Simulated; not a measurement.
# Nudged elastic band of SiNH6OF

The run: nudged elastic band of SiNH6OF. Method and program: RHF/def2-SVP.

One setting was made poor on purpose. It belongs to a series of runs on one base structure; here: band between the two ends. Figures and captions count atoms from 1; the log counts them from 0 in places.

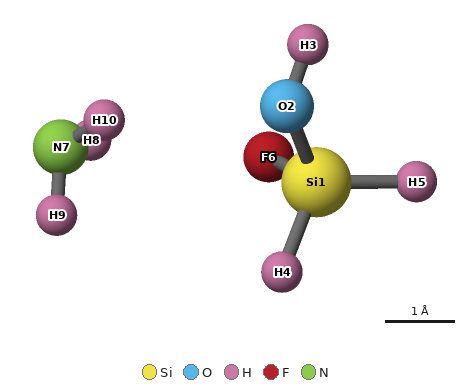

Figure 1. The structure as given in the input (ball-and-stick view, seen at a tilt; atoms are numbered from 1 in the order of the input).

The input:
```yaml
crystal:
  periodic: [false, false, false]
  atoms:
    - { symbol: Si, position_ang: [-0.272005, 0.395033, -0.00797] }
    - { symbol: O, position_ang: [-0.301733, 0.343132, 1.625217] }
    - { symbol: H, position_ang: [-1.11018, 0.283431, 2.10999] }
    - { symbol: H, position_ang: [1.108076, 0.648758, -0.423815] }
    - { symbol: H, position_ang: [-1.225255, 1.382841, -0.536465] }
    - { symbol: F, position_ang: [-0.72891, -1.030155, -0.601553] }
    - { symbol: "N", position_ang: [1.594572, -2.559422, 1.348171] }
    - { symbol: H, position_ang: [0.882996, -2.752022, 0.664709] }
    - { symbol: H, position_ang: [2.392388, -2.199349, 0.8536] }
    - { symbol: H, position_ang: [1.247848, -1.819746, 1.934116] }
basis:
  gaussian: { orbitals: def2-SVP }
hamiltonian:
  xc: hf
neb:
  order_check: false
  images: 5
  f_tol: 0.05
  max_iterations: 60
  initial_path: linear
  final_atoms:
    - { symbol: Si, position_ang: [0.25763525, -0.49534562, -0.49998652] }
    - { symbol: O, position_ang: [0.25395942, 0.32030193, 2.80959727] }
    - { symbol: H, position_ang: [-0.6108991, 0.16982582, 3.15909575] }
    - { symbol: H, position_ang: [1.14916812, 0.66118664, -0.37503442] }
    - { symbol: H, position_ang: [-1.15320105, -0.21810226, -0.19951598] }
    - { symbol: F, position_ang: [0.29792596, -0.94073215, -2.05446112] }
    - { symbol: "N", position_ang: [0.81258196, -1.75031964, 0.53854436] }
    - { symbol: H, position_ang: [0.27877179, -2.596732, 0.61547712] }
    - { symbol: H, position_ang: [1.79412539, -1.95852588, 0.56765533] }
    - { symbol: H, position_ang: [0.50772926, -0.49905585, 2.40462821] }
```

Run on 1 thread of Arm Neoverse V2, 24 GiB of memory available, shared host.

Launch command:
```bash
dft run input.yaml --threads 1 --pin off --max-ram 2048MiB --backend cpu --events-out ev --progress --plain --runs-dir out
```

Log:
```
Engine: dft, aarch64-unknown-linux-gnu
Functional definition: HF
  exchange = exact_x
  correlation = 0
933 factors; integrals over basis functions are off by at most 5.6e-4 eV
mean field evaluation 1: about -14173.1974 eV, gradient 4.5e1 eV
mean field evaluation 2: about -14173.2413 eV, gradient 4.5e1 eV
mean field evaluation 4: about -14177.2233 eV, gradient 2.8e0 eV
mean field evaluation 8: about -14177.2531 eV, gradient 1.9e-4 eV
mean field -14177.25309837 eV, -521.0044416777 hartree, gradient 1.5e-5 eV, S^2 0.000000; 0 other end points of the search recorded, 0 dependent functions left out
the calculation of the forces begins
reference -14177.25309837 eV, -521.0044416777 hartree; 22, 22 occupied and 68, 68 virtual orbitals, 933 factors
935 factors; integrals over basis functions are off by at most 9.7e-4 eV
mean field evaluation 16: about -14176.9118 eV, gradient 6.0e-1 eV
mean field -14176.91781541 eV, -520.9921202563 hartree, gradient 1.5e-5 eV, S^2 0.000000; 0 other end points of the search recorded, 0 dependent functions left out
[... from here on the field's lines of each further geometry are left out, up to the last ...]
NEB iter   1: max|band force component| = 1.297e1 eV/Å  barrier→ = 8.8757 eV  barrier← = 8.5404 eV  Δτ_max = 0.2000 Å  (248 SCF iters)
NEB iter   2: max|band force component| = 7.766e0 eV/Å  barrier→ = 4.3962 eV  barrier← = 4.0609 eV  Δτ_max = 0.2000 Å  (158 SCF iters)
NEB iter   3: max|band force component| = 9.133e0 eV/Å  barrier→ = 2.3774 eV  barrier← = 2.0421 eV  Δτ_max = 0.1007 Å  (157 SCF iters)
NEB iter   4: max|band force component| = 3.225e0 eV/Å  barrier→ = 1.6590 eV  barrier← = 1.3237 eV  Δτ_max = 0.2000 Å  (156 SCF iters)
NEB iter   5: max|band force component| = 3.253e0 eV/Å  barrier→ = 1.4885 eV  barrier← = 1.1532 eV  Δτ_max = 0.1030 Å  (152 SCF iters)
NEB iter   6: max|band force component| = 1.003e0 eV/Å  barrier→ = 1.2189 eV  barrier← = 0.8836 eV  Δτ_max = 0.1814 Å  (154 SCF iters)
NEB iter   7: max|band force component| = 1.593e0 eV/Å  barrier→ = 1.1972 eV  barrier← = 0.8619 eV  Δτ_max = 0.1002 Å  (156 SCF iters)
NEB iter   8: max|band force component| = 5.426e-1 eV/Å  barrier→ = 1.2701 eV  barrier← = 0.9348 eV  Δτ_max = 0.1599 Å  (157 SCF iters)
NEB iter   9: max|band force component| = 1.344e0 eV/Å  barrier→ = 1.2723 eV  barrier← = 0.9370 eV  CI = image 4  Δτ_max = 0.1946 Å  (158 SCF iters)
NEB iter  10: max|band force component| = 1.054e0 eV/Å  barrier→ = 1.6353 eV  barrier← = 1.3000 eV  CI = image 4  Δτ_max = 0.2000 Å  (155 SCF iters)
NEB iter  11: max|band force component| = 1.980e0 eV/Å  barrier→ = 1.9623 eV  barrier← = 1.6270 eV  CI = image 4  Δτ_max = 0.0981 Å  (158 SCF iters)
NEB iter  12: max|band force component| = 4.780e-1 eV/Å  barrier→ = 1.7566 eV  barrier← = 1.4213 eV  CI = image 4  Δτ_max = 0.0693 Å  (160 SCF iters)
NEB iter  13: max|band force component| = 1.416e-1 eV/Å  barrier→ = 1.7140 eV  barrier← = 1.3787 eV  CI = image 4  Δτ_max = 0.1001 Å  (160 SCF iters)
NEB iter  14: max|band force component| = 1.289e-1 eV/Å  barrier→ = 1.6939 eV  barrier← = 1.3586 eV  CI = image 4  Δτ_max = 0.0599 Å  (160 SCF iters)
NEB iter  15: max|band force component| = 1.004e-1 eV/Å  barrier→ = 1.6896 eV  barrier← = 1.3544 eV  CI = image 4  Δτ_max = 0.0561 Å  (158 SCF iters)
NEB iter  16: max|band force component| = 1.163e-1 eV/Å  barrier→ = 1.6884 eV  barrier← = 1.3531 eV  CI = image 4  Δτ_max = 0.0210 Å  (158 SCF iters)
NEB iter  17: max|band force component| = 5.635e-2 eV/Å  barrier→ = 1.6880 eV  barrier← = 1.3527 eV  CI = image 4  Δτ_max = 0.0110 Å  (141 SCF iters)
the calculation of the forces begins
reference -14176.76319230 eV, -520.9864379619 hartree; 22, 22 occupied and 68, 68 virtual orbitals, 936 factors
934 factors; integrals over basis functions are off by at most 1.2e-3 eV
mean field -14175.56546968 eV, -520.9424224675 hartree, gradient 1.0e-5 eV, S^2 0.000000; 1 other end points of the search recorded, 0 dependent functions left out
the calculation of the forces begins
reference -14175.56546968 eV, -520.9424224675 hartree; 22, 22 occupied and 68, 68 virtual orbitals, 934 factors
NEB iter  18: max|band force component| = 3.807e-2 eV/Å  barrier→ = 1.6876 eV  barrier← = 1.3523 eV  CI = image 4  Δτ_max = 0.0000 Å  (298 SCF iters)
```

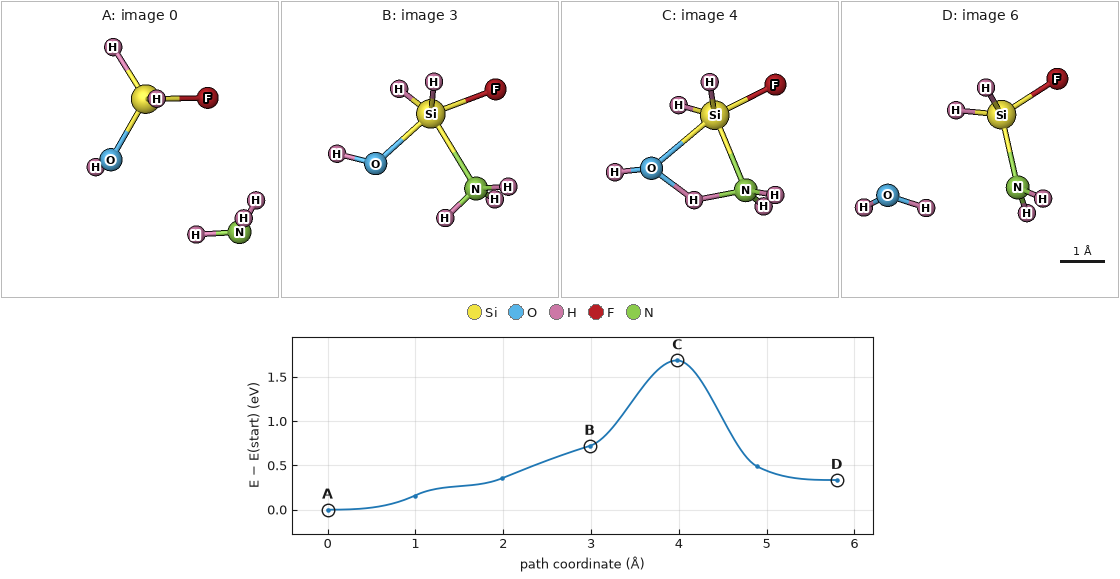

Figure 2. Images of the last band (counted from 0; ball-and-stick, seen at a tilt) above the energy along the path; the line is a cubic interpolation that uses the forces. The highest image is number 4, 1.688 eV above the start and 1.352 eV above the end (the climbing image); the end lies 0.335 eV above the start. The path is 5.80 Å long. The band converged in 18 iterations.

```
Total energy: -14175.56546968 eV, -520.9424224675 hartree
Atom 0 at     0.260003    -0.374279    -0.067700 Å, force     0.003227     0.018572     0.010174 eV/Å
Atom 1 at     0.498547     0.356124     1.777461 Å, force    -0.009325    -0.032056    -0.013997 eV/Å
Atom 2 at    -0.151948     0.895270     2.200747 Å, force    -0.000038    -0.000504     0.003172 eV/Å
Atom 3 at     1.432041     0.402921    -0.479039 Å, force    -0.001362    -0.003072    -0.001675 eV/Å
Atom 4 at    -1.121027     0.135383    -0.035923 Å, force     0.000854     0.000441    -0.002993 eV/Å
Atom 5 at     0.103773    -1.298649    -1.427374 Å, force    -0.001817    -0.003167     0.000636 eV/Å
Atom 6 at     0.604139    -1.797821     1.079756 Å, force     0.025887    -0.013836    -0.010310 eV/Å
Atom 7 at    -0.094486    -2.523132     1.074812 Å, force    -0.003594     0.000620     0.000563 eV/Å
Atom 8 at     1.503397    -2.233552     0.949633 Å, force    -0.007613    -0.011838    -0.006833 eV/Å
Atom 9 at     0.553358    -0.869765     1.893626 Å, force    -0.006219     0.044840     0.021264 eV/Å
Dipole moment:    -0.090521    -0.304695     0.622012 e Å
this run last wrote the band of iteration 18 to [file]
```

The last band as extended XYZ (Å, eV, eV/Å):
```
10
Properties=species:S:1:pos:R:3:forces:R:3 image=0 energy=-14177.25310
Si   -0.2720    0.3950   -0.0080   -0.0012   0.0020  -0.0049
O    -0.3017    0.3431    1.6252    0.0021   0.0020   0.0036
H    -1.1102    0.2834    2.1100    0.0005  -0.0019  -0.0058
H     1.1081    0.6488   -0.4238   -0.0038  -0.0024   0.0023
H    -1.2253    1.3828   -0.5365    0.0015  -0.0046   0.0025
F    -0.7289   -1.0302   -0.6016    0.0010   0.0052   0.0020
N     1.5946   -2.5594    1.3482    0.0027   0.0010   0.0035
H     0.8830   -2.7520    0.6647   -0.0065  -0.0026  -0.0040
H     2.3924   -2.1993    0.8536    0.0028   0.0009   0.0002
H     1.2478   -1.8197    1.9341    0.0009   0.0004   0.0007
10
Properties=species:S:1:pos:R:3:forces:R:3 image=1 energy=-14177.09283
Si   -0.0985    0.1812    0.0257   -0.0810   0.1529  -0.0768
O    -0.2849    0.1030    1.6534   -0.0332   0.0146  -0.0875
H    -0.9386    0.6452    2.0658   -0.0697  -0.0880   0.0276
H     1.2819    0.5414   -0.3038   -0.0100  -0.0145  -0.0398
H    -1.1017    1.1152   -0.4922    0.0017   0.2150  -0.1139
F    -0.4133   -1.2123   -0.7136   -0.0983   0.0322   0.1468
N     1.3943   -2.3737    1.3007    0.1862  -0.3167   0.1633
H     0.5370   -2.6356    0.8524    0.0441  -0.0163  -0.0006
H     2.0180   -2.0129    0.6033    0.0347   0.0159  -0.0030
H     1.1937   -1.6591    1.9743    0.0254   0.0049  -0.0162
10
Properties=species:S:1:pos:R:3:forces:R:3 image=2 energy=-14176.89627
Si    0.0769   -0.1037    0.1318   -0.0377   0.0526   0.0092
O    -0.1814    0.1571    1.7776   -0.1495  -0.0532  -0.0209
H    -0.7127    0.9148    1.9638   -0.1187  -0.0396  -0.0408
H     1.3635    0.4755   -0.2944    0.0385  -0.0899   0.0183
H    -1.0362    0.7721   -0.3429    0.1220   0.2667  -0.1027
F    -0.2814   -1.3006   -0.9398   -0.2183  -0.0512   0.1163
N     1.0057   -1.8395    1.0505    0.1010  -0.0462   0.0216
H     0.3588   -2.6031    0.9323    0.0677   0.0095   0.0171
H     1.8840   -2.1261    0.6543    0.0686  -0.0117  -0.0269
H     1.1106   -1.6541    2.0328    0.1264  -0.0370   0.0088
10
Properties=species:S:1:pos:R:3:forces:R:3 image=3 energy=-14176.53203
Si    0.1767   -0.1874    0.1148   -0.0184   0.0659   0.1019
O     0.1928    0.3571    1.7664   -0.0965   0.0252  -0.0561
H    -0.3552    1.0909    1.9852   -0.0340   0.1247  -0.1039
H     1.3612    0.5360   -0.3921   -0.0049   0.0018   0.0143
H    -1.1979    0.3142   -0.1494   -0.0082   0.0919  -0.0570
F     0.0835   -1.2630   -1.1754   -0.0327  -0.0174   0.0933
N     0.7640   -1.8402    1.0717    0.0589  -0.0222   0.0320
H     0.0928   -2.5843    0.9623    0.0220  -0.0036  -0.0122
H     1.6527   -2.1877    0.7495    0.0129  -0.0112  -0.0627
H     0.8172   -1.5431    2.0331    0.1008  -0.2551   0.0504
10
Properties=species:S:1:pos:R:3:forces:R:3 image=4 energy=-14175.56547
Si    0.2600   -0.3743   -0.0677    0.0032   0.0186   0.0102
O     0.4985    0.3561    1.7775   -0.0093  -0.0321  -0.0140
H    -0.1519    0.8953    2.2007    0.0000  -0.0005   0.0032
H     1.4320    0.4029   -0.4790   -0.0014  -0.0031  -0.0017
H    -1.1210    0.1354   -0.0359    0.0009   0.0004  -0.0030
F     0.1038   -1.2986   -1.4274   -0.0018  -0.0032   0.0006
N     0.6041   -1.7978    1.0798    0.0259  -0.0138  -0.0103
H    -0.0945   -2.5231    1.0748   -0.0036   0.0006   0.0006
H     1.5034   -2.2336    0.9496   -0.0076  -0.0118  -0.0068
H     0.5534   -0.8698    1.8936   -0.0062   0.0448   0.0213
10
Properties=species:S:1:pos:R:3:forces:R:3 image=5 energy=-14176.76319
Si    0.2706   -0.6484   -0.2997   -0.0184  -0.1625  -0.1494
O     0.6568    0.5880    2.0871    0.0815   0.1369   0.2233
H    -0.1684    0.9722    2.3362   -0.0559  -0.0008   0.1286
H     1.4594    0.1840   -0.4943   -0.0137  -0.0826   0.0121
H    -0.9908    0.0705   -0.0569    0.0616  -0.0663   0.0115
F     0.0282   -1.3998   -1.7123   -0.0348  -0.0339  -0.1942
N     0.5251   -1.8629    0.9201   -0.0049  -0.0357  -0.1248
H    -0.1859   -2.5588    1.0515   -0.0140  -0.0446  -0.0629
H     1.4312   -2.2939    0.9639   -0.0095  -0.0260  -0.0254
H     0.5617   -0.3584    2.1706    0.0081   0.3153   0.1812
10
Properties=species:S:1:pos:R:3:forces:R:3 image=6 energy=-14176.91782
Si    0.2648   -0.8151   -0.5206   -0.0065  -0.0142  -0.0199
O     0.7390    0.8352    2.4240   -0.0032  -0.0014   0.0005
H    -0.1034    1.0836    2.7726    0.0019   0.0002  -0.0010
H     1.4925   -0.0342   -0.6963    0.0075   0.0050   0.0001
H    -0.9549   -0.0130   -0.3574   -0.0033   0.0022   0.0013
F     0.0580   -1.6593   -1.8848    0.0018   0.0091   0.0164
N     0.4419   -1.8447    0.8469    0.0024  -0.0011   0.0004
H    -0.3341   -2.4093    1.1410   -0.0003  -0.0006   0.0007
H     1.3005   -2.3508    0.9661   -0.0016  -0.0002   0.0009
H     0.6836   -0.0999    2.2745    0.0014   0.0010   0.0008
```

Summary:

```csv
quantity,value
outcome,converged
"highest image above the start",1.688 eV
"highest image above the end",1.352 eV
wall time,1.8 min
peak memory,0.16 GiB
```

Notes:

A deliberately poor setting: straight start. Whether the highest image is a saddle point, and of what order, was not checked.
